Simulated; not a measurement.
# Al3NiPt2: from a guess to a relaxed structure, part 2 of 3

The task: take a trial cell of Al3NiPt2 to zero force and stress.

DFT PBE, scalar-relativistic, plane waves, PAW.

## (3) Rough relaxation on the coarse mesh

input.yaml

```yaml
crystal:
  lattice:
    - [3.0969758, 0.0, 0.0]
    - [0.0, 3.0969758, 0.0]
    - [0.0, 0.0, 9.29092739]
  atoms:
    - { symbol: Al, position: [0.0, 0.0, 0.66666667] }
    - { symbol: Al, position: [0.0, 0.0, 0.0] }
    - { symbol: Al, position: [0.0, 0.0, 0.33333333] }
    - { symbol: Ni, position: [0.5, 0.5, 0.5], spin: 2.0 }
    - { symbol: Pt, position: [0.5, 0.5, 0.83333333] }
    - { symbol: Pt, position: [0.5, 0.5, 0.16666667] }
basis:
  ecutwfc: 420
kpoints:
  mp_grid: { grid: [6, 6, 2] }
hamiltonian:
  xc: pbe
scf:
  occupations: { method: gaussian, width: 0.1 }
  lower_state_search: "off"
output:
  forces: true
  stress: true
  eigenvalues: true
  populations: true
magnetization:
  spin_polarized: true
relax:
  adjacent_minimum: "off"
  f_tol: 0.04
  max_steps: 70
  cell: { stress_tol: 0.4 }
```

The run is started by

```sh
dft run input.yaml --threads 1 --pin off --max-ram 2560MiB --backend cpu --events-out ev --progress --plain --runs-dir out
```

What it wrote:

```text
Warning: RAYON_NUM_THREADS=1 ignored (pool sized by the plan → 1); use --threads N
Engine: dft, x86_64-unknown-linux-gnu
Pseudopotentials: kind: paw
Pseudopotential: Al, paw, valence charge 3, recommended cutoff 420 eV (normal), Al.paw
Pseudopotential: Ni, paw, valence charge 18, recommended cutoff 420 eV (normal), Ni.paw
Pseudopotential: Pt, paw, valence charge 18, recommended cutoff 420 eV (normal), Pt.paw
Functional definition: PBE
  parameter kappa = 0.804
  parameter beta = 0.06672455060314922
  exchange = pbe_x(kappa = kappa, mu = beta*pi^2/3)
  correlation = pbe_c(beta = beta)
Crystal: 6 atoms, lattice volume = 89.112 Å³
Basis set: ecut = 420 eV, 1775 PW (Γ), exchange–correlation on 48×48×128 points (8 copies of the dense FFT grid, shifted against one another)
Bands: 39, of which v1, the nominal top of the filled ones, is band 32 counted from 1 (31 counted from 0)
Symmetry: 16 space group operations
Space group: P4/mmm (ITA 123), of the structure as read, at distance tolerance 4.5e-5 Å
Magnetic group: BNS 123.339 (UNI 999), of the structure as read, at distance tolerance 4.5e-5 Å
k-points: 20 of 72
Non-local potential: Al, projectors of the file, l = 0: 2, l = 1: 2, l = 2: 1
Non-local potential: Ni, projectors of the file, l = 0: 3, l = 1: 2, l = 2: 3, l = 3: 1
Non-local potential: Pt, projectors of the file, l = 0: 3, l = 1: 2, l = 2: 2, l = 3: 1
PAW form: soft (Blöchl's): semilocal exchange-correlation on the pseudo side does not see the compensation charge
PAW one-centre angular grid: Al, 110 points (default); XC on 64 Gauss nodes
PAW one-centre angular grid: Ni, 590 points (default); XC on 64 Gauss nodes
PAW one-centre angular grid: Pt, 590 points (default); XC on 64 Gauss nodes
Initial density: superposition of atomic densities (chi_scale 0.1, normalization cell, long waves 10 % of neutral atoms (reshape's long-wave potential 1.10 eV rms, cloud 2.57 Å wide))
Starting moments: Σ|m| = 2 μB on 1 of 6 sites
Initial wavefunctions: pseudopotential atomic-orbital guess
Functional: x = pbe(κ = 0.804, μ = 0.2195149727645171), c = pbe(β = 0.06672455060314922)
SCF iter   1: F=—  HF=-32522.747626 eV  |F-HF|=—  |Δ(HF+E_count)|=         —  Δρ=2.32e-1 (↑8.70e-2 ↓2.32e-1)  dr2=2.08e2  dr2_m=7.27e0  M=0.141 μB ∫|m|=0.155 μB  β_m=0.30  ethr=3.10e-3  ⟨swp⟩=7.4  Hψ=6524  notcnv=0
preconditioner: auto → Kerker (q_TF=auto, 2.575 Å⁻¹)  [metal: Δε(μ)=0.032 eV  Ē_g=8.331 eV  σ=0.100 eV  W_gap=0.18  n_scr=26 (ndim 8)  ℏωp=24.6 eV  f_vac=0.000  D(μ)=2.54/eV (n_scr^D=18)]
spin=Collinear: Kerker preconditioning applied to the charge; magnetization (m = ρ↑ − ρ↓) channel mixes plain (no charge-response kernel on spin).
SCF iter   2: F=—  HF=-32507.164105 eV  |F-HF|=—  |Δ(HF+E_count)|=    1.56e1  Δρ=1.01e-1 (↑7.78e-2 ↓1.01e-1)  dr2=4.71e1  dr2_m=5.48e0  M=0.113 μB ∫|m|=0.459 μB  β_m=0.30  ethr=3.10e-3  ⟨swp⟩=3.8  Hψ=4206  notcnv=0  defer=90
SCF iter   3: F=—  HF=-32504.042973 eV  |F-HF|=—  |Δ(HF+E_count)|=    3.12e0  Δρ=8.45e-2 (↑8.45e-2 ↓6.90e-2)  dr2=1.34e1  dr2_m=4.44e0  M=0.280 μB ∫|m|=0.617 μB  β_m=0.30  ethr=3.10e-3  ⟨swp⟩=3.0  Hψ=2738  notcnv=0  defer=71
SCF iter   4: F=—  HF=-32502.763150 eV  |F-HF|=—  |Δ(HF+E_count)|=    1.28e0  Δρ=8.71e-2 (↑5.57e-2 ↓8.71e-2)  dr2=3.97e0  dr2_m=4.10e0  M=0.368 μB ∫|m|=0.662 μB  β_m=0.30  ethr=3.10e-3  ⟨swp⟩=3.1  Hψ=3476  notcnv=0  defer=75
SCF iter   5: F=—  HF=-32507.432962 eV  |F-HF|=—  |Δ(HF+E_count)|=    4.67e0  Δρ=1.93e-1 (↑1.55e-1 ↓1.93e-1)  dr2=1.27e2  dr2_m=3.24e-1  M=2.102 μB ∫|m|=2.609 μB  β_m=0.30  ethr=3.10e-3  ⟨swp⟩=4.2  Hψ=3799  notcnv=0  defer=80
SCF iter   6: F=—  HF=-32502.431600 eV  |F-HF|=—  |Δ(HF+E_count)|=    5.00e0  Δρ=8.09e-2 (↑5.79e-2 ↓8.09e-2)  dr2=8.51e-1  dr2_m=3.91e0  M=0.499 μB ∫|m|=0.855 μB  β_m=0.30  ethr=3.10e-3  ⟨swp⟩=3.4  Hψ=3593  notcnv=0  defer=70
SCF iter   7: F=—  HF=-32502.489157 eV  |F-HF|=—  |Δ(HF+E_count)|=   5.76e-2  Δρ=5.32e-2 (↑5.32e-2 ↓3.55e-2)  dr2=3.09e-1  dr2_m=1.59e0  M=0.559 μB ∫|m|=0.936 μB  β_m=0.30  ethr=1.35e-3  ⟨swp⟩=2.3  Hψ=2532  notcnv=0  defer=77
Mixer restart at iter 7: flushing history
spin-set hold released at iteration 7 (the charge has settled, or the pull on large starting moments outlasts its swing): the magnetisation degrees of freedom join the quasi-Newton model from the next iteration; the mixer history was flushed
SCF iter   8: F=—  HF=-32502.642528 eV  |F-HF|=—  |Δ(HF+E_count)|=   1.53e-1  Δρ=6.46e-2 (↑2.99e-2 ↓6.46e-2)  dr2=1.16e0  dr2_m=1.80e0  M=0.348 μB ∫|m|=0.607 μB  β_m=0.65  ethr=4.90e-4  ⟨swp⟩=2.0  Hψ=2407  notcnv=0  defer=77
SCF iter   9: F=—  HF=-32502.938726 eV  |F-HF|=—  |Δ(HF+E_count)|=   2.96e-1  Δρ=4.55e-2 (↑4.55e-2 ↓2.03e-2)  dr2=3.46e0  dr2_m=1.47e-1  M=0.480 μB ∫|m|=0.753 μB  β_m=0.39  ethr=4.90e-4  ⟨swp⟩=2.6  Hψ=3160  notcnv=0  defer=77
SCF iter  10: F=—  HF=-32502.846087 eV  |F-HF|=—  |Δ(HF+E_count)|=   9.26e-2  Δρ=1.53e-2 (↑7.92e-3 ↓1.53e-2)  dr2=9.98e-2  dr2_m=1.09e-1  M=0.129 μB ∫|m|=0.250 μB  β_m=0.64  ethr=4.90e-4  ⟨swp⟩=2.0  Hψ=2762  notcnv=0  defer=73
SCF iter  11: F=—  HF=-32502.859981 eV  |F-HF|=—  |Δ(HF+E_count)|=   1.39e-2  Δρ=5.91e-3 (↑1.38e-3 ↓5.91e-3)  dr2=2.96e-2  dr2_m=1.06e-2  M=0.060 μB ∫|m|=0.105 μB  β_m=0.56  ethr=1.58e-4  ⟨swp⟩=2.0  Hψ=1960  notcnv=0  defer=76
SCF iter  12: F=—  HF=-32502.861382 eV  |F-HF|=—  |Δ(HF+E_count)|=   1.40e-3  Δρ=2.98e-3 (↑2.98e-3 ↓8.51e-4)  dr2=9.09e-3  dr2_m=1.12e-3  M=0.039 μB ∫|m|=0.058 μB  β_m=0.78  ethr=4.70e-5  ⟨swp⟩=1.6  Hψ=1831  notcnv=0  defer=77
SCF iter  13: F=—  HF=-32502.861491 eV  |F-HF|=—  |Δ(HF+E_count)|=   1.09e-4  Δρ=2.16e-3 (↑5.61e-4 ↓2.16e-3)  dr2=3.83e-3  dr2_m=1.42e-3  M=-0.025 μB ∫|m|=0.036 μB  β_m=0.73  ethr=1.44e-5  ⟨swp⟩=2.0  Hψ=1755  notcnv=0  defer=77
SCF iter  14: F=—  HF=-32502.861596 eV  |F-HF|=—  |Δ(HF+E_count)|=   1.05e-4  Δρ=8.29e-4 (↑5.39e-4 ↓8.29e-4)  dr2=1.11e-4  dr2_m=3.79e-4  M=-0.014 μB ∫|m|=0.019 μB  β_m=0.73  ethr=6.08e-6  ⟨swp⟩=1.4  Hψ=1542  notcnv=0  defer=77
SCF iter  15: F=—  HF=-32502.861705 eV  |F-HF|=—  |Δ(HF+E_count)|=   1.09e-4  Δρ=4.03e-4 (↑4.03e-4 ↓7.08e-5)  dr2=1.96e-4  dr2_m=2.82e-5  M=-0.004 μB ∫|m|=0.005 μB  β_m=0.78  ethr=1.77e-7  ⟨swp⟩=2.0  Hψ=2085  notcnv=0  defer=77
SCF iter  16: F=—  HF=-32502.861711 eV  |F-HF|=—  |Δ(HF+E_count)|=   6.25e-6  Δρ=1.11e-4 (↑1.07e-4 ↓1.11e-4)  dr2=4.73e-5  dr2_m=2.21e-8  M=0.000 μB ∫|m|=0.000 μB  β_m=0.69  ethr=1.77e-7  ⟨swp⟩=1.5  Hψ=1588  notcnv=0  defer=77
SCF iter  17: F=—  HF=-32502.861704 eV  |F-HF|=—  |Δ(HF+E_count)|=   6.89e-6  Δρ=5.03e-5 (↑2.16e-5 ↓5.03e-5)  dr2=5.22e-6  dr2_m=2.06e-7  M=0.001 μB ∫|m|=0.001 μB  β_m=0.84  ethr=7.51e-8  ⟨swp⟩=1.0  Hψ=1481  notcnv=0  defer=77
iter 18 did not close the SCF: its close was put off for a magnetic moment that had not settled (scf_convergence_deferred on its scf_iter line)
SCF iter  18: F=-32502.861704 eV  HF=-32502.861704 eV  |F-HF|=9.51e-9  |Δ(HF+E_count)|=   1.14e-7  Δρ=3.68e-6 (↑3.68e-6 ↓2.92e-6)  dr2=1.35e-8  dr2_m=3.46e-9  M=0.000 μB ∫|m|=0.000 μB  β_m=0.92  ethr=1.59e-10  ⟨swp⟩=10.1  Hψ=7885  notcnv=0
iter 19 did not close the SCF: its close was put off for a magnetic moment that had not settled (scf_convergence_deferred on its scf_iter line)
SCF iter  19: F=-32502.861704 eV  HF=-32502.861704 eV  |F-HF|=2.69e-8  |Δ(HF+E_count)|=   2.76e-9  Δρ=4.70e-6 (↑4.70e-6 ↓1.19e-6)  dr2=2.91e-8  dr2_m=3.52e-9  M=0.000 μB ∫|m|=0.000 μB  β_m=0.91  ethr=2.15e-11  ⟨swp⟩=1.8  Hψ=4502  notcnv=0
iter 20 did not close the SCF: its close was put off for a magnetic moment that had not settled (scf_convergence_deferred on its scf_iter line)
SCF iter  20: F=-32502.861704 eV  HF=-32502.861704 eV  |F-HF|=5.71e-10  |Δ(HF+E_count)|=  1.78e-10  Δρ=1.04e-6 (↑1.04e-6 ↓3.24e-7)  dr2=7.59e-10  dr2_m=3.46e-10  M=0.000 μB ∫|m|=0.000 μB  β_m=0.92  ethr=2.15e-11  ⟨swp⟩=1.5  Hψ=3458  notcnv=0
SCF iter  21: F=-32502.861704 eV  HF=-32502.861704 eV  |F-HF|=2.76e-10  |Δ(HF+E_count)|=  1.56e-10  Δρ=4.25e-7 (↑4.25e-7 ↓1.57e-7)  dr2=2.81e-10  dr2_m=1.95e-11  M=0.000 μB ∫|m|=0.000 μB  ethr=1.20e-12  ⟨swp⟩=1.0  Hψ=3348  notcnv=0
WARN: the starting moments were not kept: the SCF closed with an absolute magnetisation of 6.7e-6 μB, where they sum to 2 μB in size (1 site). That is at most 0.1 of that sum. Measured as dr2_m measures the in/out step, that magnetisation stands 5.0e-11 eV from none, at or under the dr2_threshold of 1.0e-7 eV: it is no larger than a step whose dr2_m would equal this threshold. The system may hold no moment; this SCF shows only that its start led to no more than that. To try another start: raise the starting moments (crystal.atoms[].spin, magnetization.per_species, magnetization.initial_magnetization, or on a non-collinear deck that types none of these the spinor_matrix: blocks that start its atoms; where the total moment is fixed, keep their sum and leave initial_magnetization as it is; typed ones take the place of any that the run laid by itself, positive ones on a crystal's lanthanoids without a Hubbard term where scf.initial_density.shell_occupations: [] is typed) or, if the notice of its spin-set hold's release reads "site moments contracting" or "site moments show no strong build", lengthen the hold (scf.mixing.spin_hold: { on: { confirm: 4 } }). Each may lead to a state that holds a moment. A second SCF, from the converged charge density, with the starting moments and any scf.initial_density.shell_occupations laid on it anew, would have followed, and was not run: the deck does not ask for one (magnetization.retry_lost_moments is false, the default). To let it run, set magnetization.retry_lost_moments: true and run the deck again, where that key's refused combinations let it; where memory then withholds it, that run's warning says so.
SCF 1 converged in 21 iterations: F = -32502.861704 eV  dr2 = 2.81e-10
relax step   1: F+E_penalty+E_count = -32502.86170410 eV  Δ(F+E_penalty+E_count) = +0.000e0 eV  max|allowed force component| = 9.032e-1 eV/Å  Δτ_max = 0.0000 Å  P = -8.151 GPa  Ω = 89.112 Å³  (21 SCF iters, dr2 threshold 1.00e-7 eV, accepted)
[... 22 lines left out ...]
relax step   2: F+E_penalty+E_count = -32503.18552087 eV  Δ(F+E_penalty+E_count) = -3.238e-1 eV  max|allowed force component| = 1.296e-1 eV/Å  Δτ_max = 0.1405 Å  P = +2.967 GPa  Ω = 82.141 Å³  energy of the carried Pulay correction = +2.822e-3 eV  (12 SCF iters, dr2 threshold 6.00e-7 eV, accepted)
[... 20 lines left out ...]
relax step   3: F+E_penalty+E_count = -32503.20454221 eV  Δ(F+E_penalty+E_count) = -1.902e-2 eV  max|allowed force component| = 6.969e-2 eV/Å  Δτ_max = 0.0145 Å  P = -0.504 GPa  Ω = 83.743 Å³  energy of the carried Pulay correction = +2.153e-3 eV  (11 SCF iters, dr2 threshold 6.00e-7 eV, accepted)
[... 16 lines left out ...]
relax step   4: F+E_penalty+E_count = -32503.20734267 eV  Δ(F+E_penalty+E_count) = -2.800e-3 eV  max|allowed force component| = 2.096e-2 eV/Å  Δτ_max = 0.0084 Å  P = -0.030 GPa  Ω = 83.570 Å³  energy of the carried Pulay correction = +2.225e-3 eV  (8 SCF iters, dr2 threshold 6.00e-7 eV, accepted)
[... 13 lines left out ...]
relax step   5: F+E_penalty+E_count = -32503.20539591 eV  Δ(F+E_penalty+E_count) = +1.947e-3 eV  max|allowed force component| = 2.099e-2 eV/Å  Δτ_max = 0.0000 Å  P = -0.041 GPa  Ω = 83.570 Å³  stress off target by 1.26e-1 GPa  SCF on the basis re-selected at this cell (its energy is not comparable with the rows above)  (6 SCF iters)
basis re-selected at this cell: Δ(F+E_penalty+E_count) = +1.947e-3 eV, ΔP = -0.011 GPa vs the last step (what re-selecting the basis moved, of the pressure what is left beyond the Pulay correction that the steps carried, after the strain that the cell walked since its last selection, with what the two solves' SCF thresholds leave and, on support functions, any second-order correction that the steps lacked; it is no measure of the basis error at this ecutwfc). The dense FFT grid was sized anew with the basis: this SCF ran on 24×24×60 points, the steps before it on 24×24×64, so part of this shift can come from that change (see relax.cell in the input reference). This SCF's stress stands 1.26e-1 GPa from its target on what of the cell is left free (relax.cell.stress_tol is 4.00e-1 GPa) and its largest allowed force component is 2.10e-2 eV/Å (relax.f_tol is 4.00e-2 eV/Å): within both
SCF converged after 6 iterations
Magnetization: 0.0000 μB (31.5000 up, 31.5000 down)
Absolute magnetization: 0.0000 μB (∫|ρ↑−ρ↓|, with the PAW one-centre terms)
Spin contamination: 0.0000 ħ² per cell (⟨S²⟩ above its minimum at these occupations)
Per-site moments (μB) at R_I (Å): [(-5.283904998960068e-9, 1.057264108448828), (2.05289503918538e-9, 1.0945243888573706), (-5.283905000668976e-9, 1.0572641084488277), (2.0480265809236462e-7, 1.0572641084488277), (8.265484184179897e-9, 1.0945243888573706), (8.26548422935792e-9, 1.0945243888573706)]
Free energy (F): -32503.205396 eV
Harris-Foulkes:  -32503.205396 eV  (|F-HF|=1.27e-9)
Internal energy: -32503.197817 eV  (E = F + TS)
E sigma→0 (E₀):  -32503.201606 eV
Entropy (-TS):   -0.007579 eV (-1.263 meV/atom)
Fermi energy:    16.024378 eV
--- Per-component energies (eV) ---
  E_band       = -773.493674
  E_kinetic    = 1639.282158
  E_local      = -8846.676083  (includes V_loc(G=0)·N_el)
  E_nonlocal   = 1066.118221
  E_hartree    = 3649.663451
  E_xc         = -732.730415
  E_vxc        = -808.859549  (∫ρ·V_xc dr)
  E_paw        = -21944.480768  (= ΣΔE_a)
  E_vpaw       = -1122.683387  (= ΣTr[D̂ρ^β])
  E_aug_tail   = 0.000912  (compensation charges beyond the density's cutoff)
  E_ewald      = -7334.375294
  E_smearing   = -0.007579  (= −TS)
  E_closure    = 0.000000  (closes the sum)
  Σ components = -32503.205396   (vs F -32503.205396, Δ=0.00e0)
--- Forces (eV/Å), atoms counted from 1 ---
  atom   1  Al     0.00000000    -0.00000000     0.00713235
  atom   2  Al    -0.00000000     0.00000000     0.00000000
  atom   3  Al    -0.00000000     0.00000000    -0.00713235
  atom   4  Ni     0.00000000    -0.00000000     0.00000000
  atom   5  Pt    -0.00000000     0.00000000    -0.02099259
  atom   6  Pt     0.00000000    -0.00000000     0.02099259
  max |Σ_I F_I| component: 3.23e-27 eV/Å
--- Stress (GPa, compression-positive) ---
       -0.123836       0.000000      -0.000000
        0.000000      -0.123836       0.000000
       -0.000000       0.000000       0.125827
  P = ⅓ Tr σ = -0.0406 GPa (-0.406 kbar)
--- Band table (eV; the first three rows and the last of 40) ---
  k-point 0 ↑: bands = ["-87.1742", "-82.9797", "-82.9780", "-47.5980", "-47.5980", "-47.5629", "-37.2935", "-37.2399", "-37.1864", "-37.1864", "-37.1820", "-37.1820", "4.5083", "6.4354", "6.8751", "10.2504", "10.4047", "10.5584", "10.7611", "12.0613", "12.0613", "12.2742", "12.7618", "12.7618", "13.2683", "13.2957", "13.3940", "14.3329", "14.3329", "14.4146", "16.0418", "16.2081", "19.6247", "19.6247", "21.6261", "22.4569", "22.4681", "22.4681", "22.5383"]
[... 3 lines left out ...]
--- Relaxed structure (4 steps of the walk, 4 accepted, 1 SCFs on fresh bases) ---
  F+E_penalty+E_count = -32503.20539591 eV   max|allowed force component| = 2.099e-2 eV/Å   (the final SCF, on the basis selected at the relaxed cell)
  cell:  # Å, volume = 83.5696 Å³
    - [3.093629705174424, 5.894385634231662e-34, 1.1350604548750527e-33]
    - [8.56511611629061e-34, 3.093629705174424, 2.336889171801579e-34]
    - [5.007619648470732e-33, 7.010667507859024e-34, 8.731957523451669]
  atoms:
    - { symbol: Al, position: [3.406503223653181e-33, 6.168540524082752e-34, 0.652963964595038] }
    - { symbol: Al, position: [4.77462688727752e-33, 9.025276014889257e-34, 1.5559296031128996e-20] }
    - { symbol: Al, position: [2.8798533474568798e-33, 3.3798225449621173e-34, 0.34703603540496203] }
    - { symbol: Ni, position: [0.5, 0.5, 0.5] }
    - { symbol: Pt, position: [0.5, 0.5, 0.828018092403166] }
    - { symbol: Pt, position: [0.5, 0.5, 0.17198190759683402] }
--- Löwdin populations: 6 sites ---
  site symbol       q [e]    m [muB]
     0     Al      3.2235    -0.0000
     1     Al      3.1259     0.0000
     2     Al      3.2235    -0.0000
     3     Ni     17.4990     0.0000
     4     Pt     17.7307     0.0000
     5     Pt     17.7307     0.0000
  spilling = 0.007406 (of n_electrons = 63.000000)
```

It took 17 s on 1 thread of AMD EPYC 9R45 (Zen 5), shared host; peak memory 0.5 GiB.

Relaxation path:

```
step  E - E(step 1) (eV/cell)  largest force component (eV/Å)  pressure (GPa)  volume (Å³)
   1                   0.0000                          0.9032           -8.15        89.11
   2                  -0.3238                          0.1296            2.97        82.14
   3                  -0.3428                          0.0697           -0.50        83.74
   4                  -0.3456                          0.0210           -0.03        83.57
   5                  -0.3437                          0.0210           -0.04        83.57
```

Step 1 is the start. Step 5 repeats the geometry before it on a plane-wave basis chosen anew for that cell, so its energy need not be comparable with the rows above.

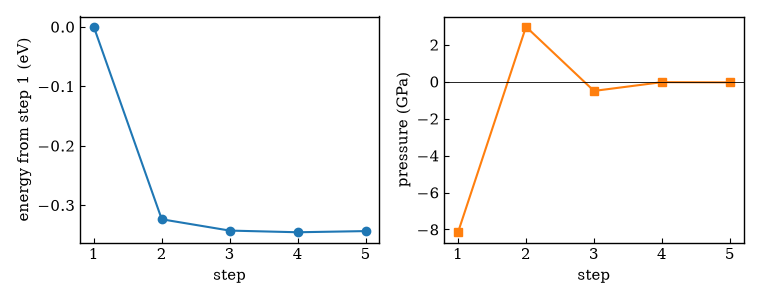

Energy and pressure along the relaxation.

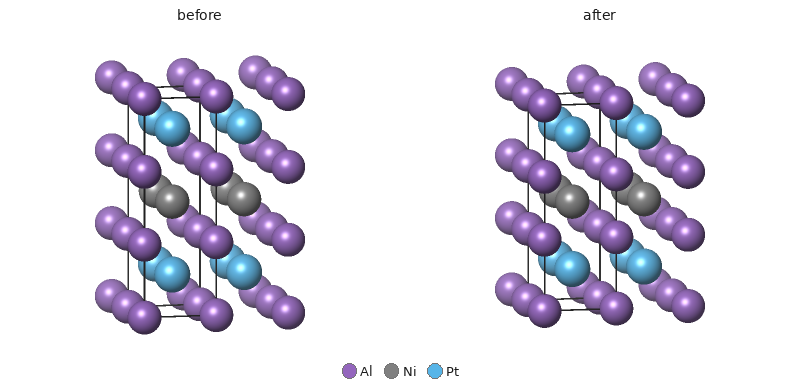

Before and after, at one scale.

|  | before | after | change |
| --- | --- | --- | --- |
| a (Å) | 3.097 | 3.094 | -0.1 % |
| b (Å) | 3.097 | 3.094 | -0.1 % |
| c (Å) | 9.291 | 8.732 | -6.0 % |
| volume (Å³/atom) | 14.85 | 13.93 | -6.2 % |
| shortest distance (Å) | 2.682 | 2.563 | -4.4 % |
| space group (0.01 Å) | P4/mmm | P4/mmm | same |

Forces and stress were held to the start's 16 operations: a distortion of lower symmetry was not tested.

Site by site:

| atom | Löwdin electrons |
| --- | --- |
| Al1 | 3.22 |
| Al2 | 3.13 |
| Al3 | 3.22 |
| Ni4 | 17.50 |
| Pt5 | 17.73 |
| Pt6 | 17.73 |

The Löwdin counts miss 0.47 of the 63 electrons, which the atomic orbitals do not span, so they are no charges.

(Part 2 of 3 ends here.)
